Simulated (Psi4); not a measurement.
## Single-point calculation, with input and output: SnBr₄

- system: SnBr₄, SMILES [Br][Sn]([Br])([Br])[Br]
- method: MP2/def2-SVP, RHF, core potentials def2 (Psi4 1.11)

The geometry comes from this level: PBE0-D4/def2-TZVP.

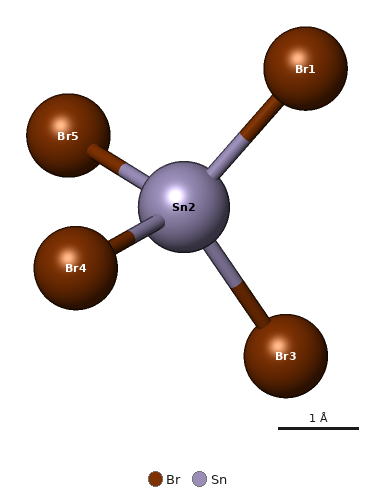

The input geometry (ball-and-stick view, seen at an oblique angle; atoms are numbered from 1 in the order of the input). Sticks mark near contacts. Bond lengths as drawn: Br–Sn 2.45 Å.

Input (run.py)
```python
import numpy as np
from ase.calculators.psi4 import Psi4
from ase import Atoms

a = Atoms(['Br', 'Sn', 'Br', 'Br', 'Br'], positions=[
    [-1.112740, 0.012410, 2.177700],
    [-0.000040, 0.000010, 0.000030],
    [2.068690, -1.295650, 0.148990],
    [-1.477800, -1.012430, -1.664820],
    [0.521880, 2.295660, -0.661890],
])
calc = Psi4(atoms=a, method='mp2', basis='def2-SVP', memory='2200MB', num_threads=1, charge=0, multiplicity=1, label='psi4-calc')
calc.psi4.set_options({'puream': True, 'e_convergence': 1e-09, 'd_convergence': 1e-08, 'scf_type': 'direct', 'num_frozen_docc': 40, 'mp2_type': 'conv'})
a.calc = calc

print(f'energy: {a.get_potential_energy():.6f} eV')
```

Hardware: 1 thread of AMD EPYC (Zen 3), 32 GiB of memory available, shared host.

Launch command:
```bash
python run.py
```

The program's output
```
=> Loading Basis Set <=

    Name: DEF2-SVP
    Role: ORBITAL
    Keyword: BASIS

    !!!  WARNING: ECP capability is in beta. Please check occupations closely.  !!!

         ---------------------------------------------------------
                                   SCF
                              RHF Reference
                        1 Threads,   2098 MiB Core
         ---------------------------------------------------------

  ==> Geometry <==

    Molecular point group: c1
    Full point group: C1

    Geometry (in Angstrom), charge = 0, multiplicity = 1:

       Center              X                  Y                   Z               Mass
    ------------   -----------------  -----------------  -----------------  -----------------
         BR          -1.112734424531     0.012409059087     2.177695365444    78.918337600000
         SN          -0.000034424531     0.000009059087     0.000025365444   119.902201630000
         BR           2.068695575469    -1.295650940913     0.148985365444    78.918337600000
         BR          -1.477794424531    -1.012430940913    -1.664824634556    78.918337600000
         BR           0.521885575469     2.295659059087    -0.661894634556    78.918337600000

  Running in c1 symmetry.

  Rotational constants: A =      0.01339  B =      0.01339  C =      0.01339 [cm^-1]
  Rotational constants: A =    401.54905  B =    401.54071  C =    401.53433 [MHz]
  Nuclear repulsion = 1640.415703942342589

  Charge       = 0
  Multiplicity = 1
  Electrons    = 162
  Nalpha       = 81
  Nbeta        = 81

  ==> Algorithm <==

  SCF Algorithm Type is DIRECT.
  DIIS enabled.
  MOM disabled.
  Fractional occupation disabled.
  Guess Type is SAD.
  Energy threshold   = 1.00e-09
  Density threshold  = 1.00e-08
  Integral threshold = 1.00e-12

  ==> Primary Basis <==

  Basis Set: DEF2-SVP
    Blend: DEF2-SVP
    Number of shells: 58
    Number of basis functions: 154
    Number of Cartesian functions: 168
    Spherical Harmonics?: true
    Max angular momentum: 2

  Core potential: DEF2-SVP
    Number of shells: 4
    Number of ECP primitives: 18
    Number of ECP core electrons: 28
    Max angular momentum: 3

   => Loading Basis Set <=

    Name: (DEF2-SVP AUX)
    Role: JKFIT
    Keyword: DF_BASIS_SCF

  Starting with a DF guess...

  ==> Integral Setup <==

  DFHelper Memory: AOs need 0.200 GiB; user supplied 1.537 GiB.
  SCF_SUBTYPE=INCORE selected. In-core MEM_DF algorithm will be used.
  Using in-core AOs.

  ==> MemDFJK: Density-Fitted J/K Matrices <==

    J tasked:                   Yes
    K tasked:                   Yes
    wK tasked:                   No
    Memory [MiB]:              1573
    Algorithm:                 Core
    Schwarz Cutoff:           1E-12
    Mask sparsity (%):      19.9781
    Fitting Condition:        1E-10

   => Auxiliary Basis Set <=

  Basis Set: (DEF2-SVP AUX)
    Blend: DEF2-UNIVERSAL-JKFIT
    Number of shells: 286
    Number of basis functions: 1282
    Number of Cartesian functions: 1793
    Spherical Harmonics?: true
    Max angular momentum: 5

  Minimum eigenvalue in the overlap matrix is 1.3090474320E-02.
  Reciprocal condition number of the overlap matrix is 3.6413870976E-03.
    Using symmetric orthogonalization.

  ==> Pre-Iterations <==

  SCF Guess: Superposition of Atomic Densities via on-the-fly atomic UHF (no occupation information).

   -------------------------
    Irrep   Nso     Nmo
   -------------------------
     A        154     154
   -------------------------
    Total     154     154
   -------------------------

  ==> Iterations <==

                           Total Energy        Delta E     RMS |[F,P]|

   @DF-RHF iter SAD: -10493.79378631494001   -1.04938e+04   0.00000e+00
   @DF-RHF iter   1: -10501.10930922272746   -7.31552e+00   1.38791e-02 DIIS/ADIIS
   @DF-RHF iter   2: -10501.70694800371894   -5.97639e-01   7.69817e-03 DIIS/ADIIS
   @DF-RHF iter   3: -10501.94618473317496   -2.39237e-01   4.90823e-04 DIIS/ADIIS
   @DF-RHF iter   4: -10501.94920074367838   -3.01601e-03   1.36879e-04 DIIS/ADIIS
   @DF-RHF iter   5: -10501.94955426726665   -3.53524e-04   2.85271e-05 DIIS
   @DF-RHF iter   6: -10501.94958553142897   -3.12642e-05   6.16825e-06 DIIS
   @DF-RHF iter   7: -10501.94958736655099   -1.83512e-06   7.15289e-07 DIIS
   @DF-RHF iter   8: -10501.94958738473360   -1.81826e-08   1.70686e-07 DIIS
   @DF-RHF iter   9: -10501.94958738518108   -4.47471e-10   5.02535e-08 DIIS
   @DF-RHF iter  10: -10501.94958738528840   -1.07320e-10   1.85481e-08 DIIS
   @DF-RHF iter  11: -10501.94958738530295   -1.45519e-11   5.01731e-09 DIIS

  DF guess converged.

  ==> DirectJK: Integral-Direct J/K Matrices <==

    J tasked:                  Yes
    K tasked:                  Yes
    wK tasked:                  No
    Integrals threads:           1
    Screening Type:           CSAM
    Screening Cutoff:        1E-12
    Incremental Fock:           No

   @RHF iter  12: -10501.94986825274282   -1.05019e+04   1.46060e-06 DIIS
   @RHF iter  13: -10501.94986825735759   -4.61478e-09   1.13595e-07 DIIS
   @RHF iter  14: -10501.94986825751403   -1.56433e-10   6.19489e-08 DIIS
   @RHF iter  15: -10501.94986825754313   -2.91038e-11   1.18004e-08 DIIS
   @RHF iter  16: -10501.94986825755404   -1.09139e-11   5.07670e-09 DIIS
  Energy and wave function converged.

  ==> Post-Iterations <==

    Orbital Energies [Eh]
    ---------------------

    Doubly Occupied:

       1A   -489.998119     2A   -489.998100     3A   -489.998097
       4A   -489.998094     5A    -65.166530     6A    -65.166524
       7A    -65.166522     8A    -65.166518     9A    -58.538316
      10A    -58.538305    11A    -58.538302    12A    -58.538299
      13A    -58.537091    14A    -58.537090    15A    -58.537087
      16A    -58.537076    17A    -58.537075    18A    -58.537073
      19A    -58.537065    20A    -58.537064    21A     -9.857654
      22A     -9.857649    23A     -9.857647    24A     -9.857643
      25A     -7.473006    26A     -7.473001    27A     -7.473000
      28A     -7.472996    29A     -7.465838    30A     -7.465838
      31A     -7.465834    32A     -7.465834    33A     -7.465833
      34A     -7.465833    35A     -7.465829    36A     -7.465829
      37A     -5.984231    38A     -4.174146    39A     -4.174146
      40A     -4.174146    41A     -3.214924    42A     -3.214920
      43A     -3.214917    44A     -3.214891    45A     -3.211999
      46A     -3.211999    47A     -3.211996    48A     -3.211993
      49A     -3.211991    50A     -3.211986    51A     -3.211983
      52A     -3.211982    53A     -3.204453    54A     -3.204452
      55A     -3.204448    56A     -3.204447    57A     -3.204446
      58A     -3.204444    59A     -3.204442    60A     -3.204441
      61A     -1.444069    62A     -1.444069    63A     -1.444069
      64A     -1.437952    65A     -1.437952    66A     -1.054059
      67A     -1.018372    68A     -1.018367    69A     -1.018364
      70A     -0.663192    71A     -0.517683    72A     -0.517681
      73A     -0.517678    74A     -0.459527    75A     -0.459527
      76A     -0.444320    77A     -0.444319    78A     -0.444318
      79A     -0.435983    80A     -0.435982    81A     -0.435979

    Virtual:

      82A      0.006479    83A      0.111409    84A      0.111414
      85A      0.111422    86A      0.238515    87A      0.307256
      88A      0.307256    89A      0.307257    90A      0.382253
      91A      0.382253    92A      0.492840    93A      0.492845
      94A      0.492848    95A      0.604140    96A      0.604140
      97A      0.604141    98A      0.647986    99A      0.684211
     100A      0.684213   101A      0.684215   102A      0.706599
     103A      0.706600   104A      0.706602   105A      0.708017
     106A      0.708017   107A      0.712520   108A      0.712521
     109A      0.712523   110A      0.770035   111A      0.770038
     112A      0.770042   113A      0.779528   114A      0.779528
     115A      0.783145   116A      0.873930   117A      0.873935
     118A      0.873941   119A      0.934091   120A      0.934098
     121A      0.934104   122A      1.028948   123A      1.028961
     124A      1.028978   125A      1.033712   126A      1.033713
     127A      1.242027   128A      1.264464   129A      1.264467
     130A      1.264469   131A      3.859841   132A      3.859843
     133A      3.859846   134A      3.873395   135A      3.873395
     136A      3.874964   137A      3.874965   138A      3.874966
     139A      3.875278   140A      3.875280   141A      3.875282
     142A      3.955355   143A      3.955363   144A      3.955373
     145A      3.991623   146A      3.991623   147A      4.006373
     148A      4.101467   149A      4.101469   150A      4.101470
     151A     15.686437   152A     15.686467   153A     15.686508
     154A     52.327002

    Final Occupation by Irrep:
              A
    DOCC [    81 ]
    NA   [    81 ]
    NB   [    81 ]

  @RHF Final Energy: -10501.94986825755404

   => Energetics <=

    Nuclear Repulsion Energy =           1640.4157039423425886
    One-Electron Energy =              -17980.8333617377429619
    Two-Electron Energy =                5838.4677895378463290
    Total Energy =                     -10501.9498682575540442

Computation Completed

Properties will be evaluated at   0.000000,   0.000000,   0.000000 [a0]

Properties computed using the SCF density matrix

 Multipole Moments:

 ------------------------------------------------------------------------------------
     Multipole            Electronic (a.u.)      Nuclear  (a.u.)        Total (a.u.)
 ------------------------------------------------------------------------------------

 L = 1.  Multiply by 2.5417464519 to convert [e a0] to [Debye]
 Dipole X            :         -0.0021565            0.0020281           -0.0001284
 Dipole Y            :          0.0005657           -0.0005337            0.0000320
 Dipole Z            :          0.0015881           -0.0014944            0.0000937
 Magnitude           :                                                    0.0001621

 ------------------------------------------------------------------------------------

	total time  =         43 seconds =       0.72 minutes
 MINTS: Wrapper to libmints.

   Calculation information:
      Number of threads:                 1
      Number of atoms:                   5
      Number of AO shells:              58
      Number of SO shells:              58
      Number of primitives:            143
      Number of atomic orbitals:       168
      Number of basis functions:       154

      Number of irreps:                  1
      Integral cutoff                 1.00e-12
      Number of functions per irrep: [ 154 ]

 OEINTS: Overlap, kinetic, potential, dipole, and quadrupole integrals
         stored in file 35.

      Computing two-electron integrals...done
      Computed 34185977 non-zero two-electron integrals.
        Stored in file 33.

  Module OCC Options:
  ----------------------------------------------------------------------------
  ACTIVE                        => (empty)
  BASIS_RELATIVISTIC            => (empty)
  BENCH                         => (empty)
  CACHELEVEL                    => (empty)
  CCL_ENERGY                    => (empty)
  CC_MAXITER                    => (empty)
  CC_TYPE                       => (empty)
  CEPA_OS_SCALE                 => (empty)
  CEPA_SOS_SCALE                => (empty)
  CEPA_SS_SCALE                 => (empty)
  CEPA_TYPE                     => (empty)
  CI_TYPE                       => (empty)
  CUBEPROP_BASIS_FUNCTIONS      => (empty)
  CUBEPROP_FILEPATH             => (empty)
  CUBEPROP_ISOCONTOUR_THRESHOLD => (empty)
  CUBEPROP_ORBITALS             => (empty)
  CUBEPROP_TASKS                => (empty)
  CUBIC_BASIS_TOLERANCE         => (empty)
  CUBIC_BLOCK_MAX_POINTS        => (empty)
  CUBIC_GRID_OVERAGE            => (empty)
  CUBIC_GRID_SPACING            => (empty)
  CUTOFF                        => (empty)
  DDX                           => (empty)
  DEBUG                         => (empty)
  DERTYPE                       => (empty)
  DF_BASIS_CC                   => (empty)
  DIE_IF_NOT_CONVERGED          => (empty)
  DIIS_MAX_VECS                 => (empty)
  DIIS_MIN_VECS                 => (empty)
  DKH_ORDER                     => (empty)
  DOCC                          => (empty)
  DO_DIIS                       => (empty)
  DO_LEVEL_SHIFT                => (empty)
  DO_SCS                        => (empty)
  DO_SOS                        => (empty)
  E3_SCALE                      => (empty)
  EA_POLES                      => (empty)
  EKT_EA                        => (empty)
  EKT_IP                        => (empty)
  EP_EA_POLES                   => (empty)
  EP_IP_POLES                   => (empty)
  EP_MAXITER                    => (empty)
  EXTERNAL_POTENTIAL_SYMMETRY   => (empty)
  E_CONVERGENCE                 => 1e-09           !
  FREEZE_CORE                   => (empty)
  FREEZE_CORE_POLICY            => (empty)
  FROZEN_DOCC                   => (empty)
  FROZEN_UOCC                   => (empty)
  INTEGRAL_PACKAGE              => (empty)
  IP_POLES                      => (empty)
  LEVEL_SHIFT                   => (empty)
  LITERAL_CFOUR                 => (empty)
  LS_THC_BASIS_TOLERANCE        => (empty)
  LS_THC_DF                     => (empty)
  LS_THC_PRUNING_SCHEME         => (empty)
  LS_THC_RADIAL_POINTS          => (empty)
  LS_THC_SPHERICAL_POINTS       => (empty)
  LS_THC_S_EPSILON              => (empty)
  LS_THC_WEIGHTS_TOLERANCE      => (empty)
  MAT_NUM_COLUMN_PRINT          => (empty)
  MAX_MOGRAD_CONVERGENCE        => (empty)
  MAX_RADIAL_MOMENT             => (empty)
  MBIS_D_CONVERGENCE            => (empty)
  MBIS_MAXITER                  => (empty)
  MBIS_PRUNING_SCHEME           => (empty)
  MBIS_RADIAL_POINTS            => (empty)
  MBIS_SPHERICAL_POINTS         => (empty)
  MOGRAD_DAMPING                => (empty)
  MOLDEN_WITH_VIRTUAL           => (empty)
  MO_MAXITER                    => (empty)
  MO_READ                       => (empty)
  MO_STEP_MAX                   => (empty)
  MO_WRITE                      => (empty)
  MP2_OS_SCALE                  => (empty)
  MP2_SOS_SCALE                 => (empty)
  MP2_SOS_SCALE2                => (empty)
  MP2_SS_SCALE                  => (empty)
  MP2_TYPE                      => CONV            !
  MP_TYPE                       => (empty)
  NAT_ORBS                      => (empty)
  NUM_FROZEN_DOCC               => 40              !
  NUM_FROZEN_UOCC               => (empty)
  NUM_GPUS                      => (empty)
  OCC_ORBS_PRINT                => (empty)
  OEPROP                        => (empty)
  OPT_METHOD                    => (empty)
  ORBITAL_OPTIMIZER_PACKAGE     => (empty)
  ORB_OPT                       => FALSE           !
  ORB_RESP_SOLVER               => (empty)
  ORTH_TYPE                     => (empty)
  OS_SCALE                      => (empty)
  PARENT_SYMMETRY               => (empty)
  PCG_BETA_TYPE                 => (empty)
  PCG_CONVERGENCE               => (empty)
  PCG_MAXITER                   => (empty)
  PCM                           => (empty)
  PE                            => (empty)
  PRINT                         => (empty)
  PRINT_NOONS                   => (empty)
  PROPERTIES                    => (empty)
  PROPERTIES_ORIGIN             => (empty)
  PUREAM                        => TRUE            !
  QC_MODULE                     => (empty)
  RAS1                          => (empty)
  RAS2                          => (empty)
  RAS3                          => (empty)
  RAS4                          => (empty)
  RELATIVISTIC                  => (empty)
  RELAXED                       => (empty)
  REMP_A                        => (empty)
  RESTRICTED_DOCC               => (empty)
  RESTRICTED_UOCC               => (empty)
  RMS_MOGRAD_CONVERGENCE        => (empty)
  R_CONVERGENCE                 => (empty)
  SCF_TYPE                      => DIRECT          !
  SCREENING                     => (empty)
  SCS_TYPE                      => (empty)
  SOCC                          => (empty)
  SOS_TYPE                      => (empty)
  SPIN_SCALE_TYPE               => NONE            !
  SS_SCALE                      => (empty)
  SYMMETRIZE                    => (empty)
  TPDM_ABCD_TYPE                => (empty)
  WFN                           => (empty)
  WFN_TYPE                      => OMP2            !
  WRITER_FILE_LABEL             => (empty)
  ZORA_BASIS_TOLERANCE          => (empty)
  ZORA_NR_DEBUG                 => (empty)
  ZORA_PRUNING_SCHEME           => (empty)
  ZORA_RADIAL_POINTS            => (empty)
  ZORA_SPHERICAL_POINTS         => (empty)

 ==============================================================================
 ==============================================================================
 ==============================================================================

                             MP2

 ==============================================================================
 ==============================================================================
 ==============================================================================

	MO spaces per irreps...

	IRREP   FC    OCC   VIR  FV
	==============================
	   A    40    41    73    0
	==============================

	Memory is   2200 MB
	Cost of iabc is    240 MB
	Cost of abcd is    216 MB
	Switching to the incore algorithm for iabc..
	Switching to the incore algorithm for abcd..

	Computing MP2 energy using SCF MOs (Canonical MP2)...
	==============================================================================
	Nuclear Repulsion Energy (a.u.)    :  1640.41570394234259
	SCF Energy (a.u.)                  : -10501.94986825755404
	REF Energy (a.u.)                  : -10501.94986825755404
	Alpha-Alpha Contribution (a.u.)    :    -0.16561640104032
	Alpha-Beta Contribution (a.u.)     :    -0.68490928770401
	Beta-Beta Contribution (a.u.)      :    -0.16561640104032
	Scaled_SS Correlation Energy (a.u.):    -0.11041093402688
	Scaled_OS Correlation Energy (a.u.):    -0.82189114524481
	SCS-MP2 Total Energy (a.u.)        : -10502.88217033682486
	SOS-MP2 Total Energy (a.u.)        : -10502.77175940279812
	SCSN-MP2 Total Energy (a.u.)       : -10502.53283798921620
	SCS-MP2-VDW Total Energy (a.u.)    : -10502.99216854685619
	SOS-PI-MP2 Total Energy (a.u.)     : -10502.90874126034032
	MP2 Correlation Energy (a.u.)      :    -1.01614208978465
	MP2 Total Energy (a.u.)            : -10502.96601034733794
	==============================================================================

	total time  =         16 seconds =       0.27 minutes
```

Standard output
```
energy: -285800.262508 eV
```

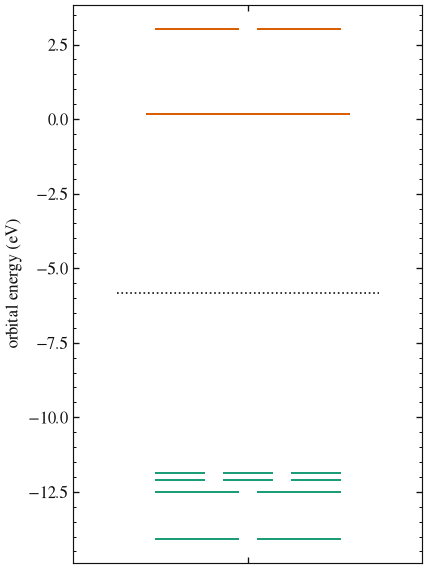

Orbital energies near the frontier (SCF reference); the dotted line parts filled from empty levels, and levels within 0.02 eV of each other stand side by side. Highest filled −11.86 eV, lowest empty 0.18 eV, 12.04 eV apart.

Results in brief

```json
{"quantity": "outcome", "value": "converged"}
{"quantity": "total energy", "value": "−10502.966010 hartree"}
{"quantity": "SCF energy", "value": "−10501.949868 hartree"}
{"quantity": "MP2 energy", "value": "−10502.966010 hartree"}
{"quantity": "correlation energy", "value": "−1.016142 hartree"}
{"quantity": "basis functions", "value": "154"}
{"quantity": "HOMO of the SCF reference", "value": "−11.86 eV"}
{"quantity": "LUMO of the SCF reference", "value": "0.18 eV"}
{"quantity": "wall time", "value": "78 s"}
{"quantity": "peak memory", "value": "1.4 GiB"}
```
